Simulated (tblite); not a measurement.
CHF (charge −1): frequency calculation

The run: frequency calculation of CHF, charge −1, multiplicity 2. Method and program: GFN2-xTB harmonic vibrations, gas phase (tblite 0.8.0).

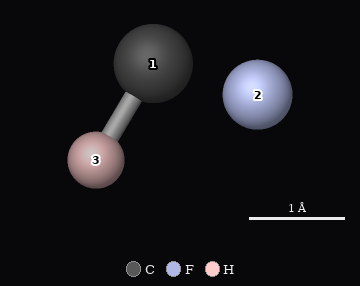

*The structure (ball-and-stick view, seen at a tilt; atoms are numbered from 1 in the order of the input). Sticks are drawn by distance; a stretched bond gets none, so the picture shows separate pieces.*

### Input file
```
{"job": {"kind": "ir", "xc": "GFN2-xTB", "basis": "xTB"}, "charge": -1, "multiplicity": 2}
C     -0.209638     0.552610    -0.010493
F      1.155486    -0.153961    -0.032280
H     -0.899924    -0.408801    -0.007441
```

The first line tells a small driver script what to run in tblite; the rest is the geometry in Å.

Run on 1 CPU thread, shared host.

Run as:
```bash
OMP_NUM_THREADS=1 python <driver script> task.json out
```

### Log
```
mode    cm-1     km/mol
  1     684.6    129.01
  2    1191.0     33.60
  3    2086.6    808.39
ZPE 23.700  H(298)-E 33.975  G(298)-E -35.623 kJ/mol  S 233.43 J/(mol K)
```

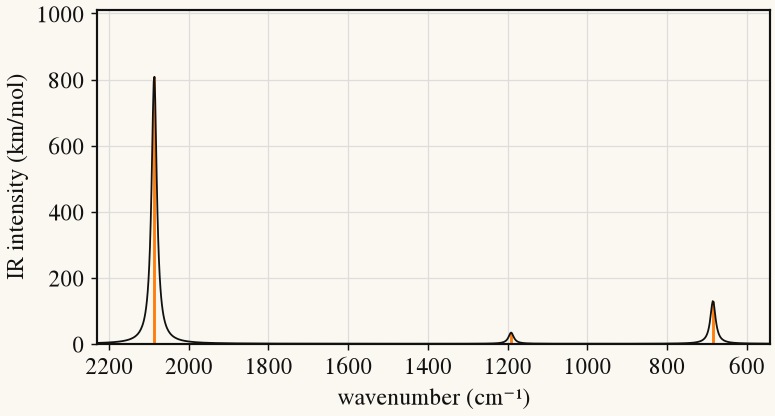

*Harmonic infrared spectrum, unscaled: sticks (degenerate modes added up, dark ones marked on the axis) with a Lorentzian envelope of 16 cm⁻¹ full width, scaled to the tallest stick.*

3 modes from 685 to 2087 cm⁻¹, none imaginary. The strongest line is at 2087 cm⁻¹ (808 km/mol). All modes, in cm⁻¹ (km/mol): 685 (129), 1191 (34), 2087 (808).

### Key numbers

| quantity | value |
| --- | --- |
| outcome | converged |
| total energy | −201.2089 eV |
| zero-point energy | 5.6640 kcal/mol |
| peak memory | 0.4 GiB |

The GFN2-xTB harmonic vibrations run behind this (3 atoms in its input) needed 0.06 s of wall time on one thread of Intel Xeon Platinum 8581C. The machine was shared, so the time is rough.
